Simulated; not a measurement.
# Atoms in HfSi

HfSi (space group P6₃/mmc, No. 194), a = 4.545 Å and c = 5.194 Å. This is the relaxed structure, by PBEsol.

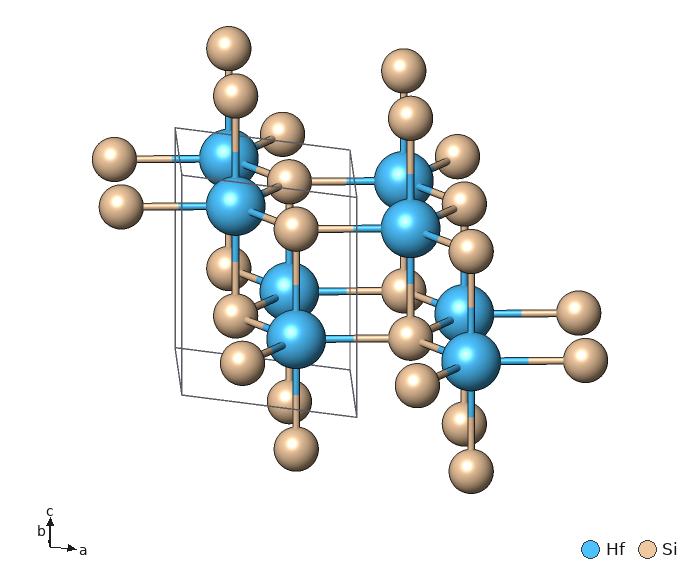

The frame is the conventional cell. Atoms beyond the cell are drawn where they complete the neighbours of those inside.

Around each Hf lie five Si, at the corners of a trigonal bipyramid, 2.60–2.62 Å away. The HfSi₅ trigonal bipyramids share edges and corners with one another. Each Si is bound to five Hf. Taken together, the bonds run through the whole crystal in three dimensions.

The conventional cell holds 2 formula units in 92.9 Å³, which makes a density of 7.38 g/cm³. The structure was constructed for the calculation and doesn't come from an experiment.

Measured cost: 24 s on 4 threads of Arm Neoverse V1, shared host (cell relaxation, PBEsol, HfSi, 4 atoms, k-mesh 9×9×8, cutoff 420 eV).
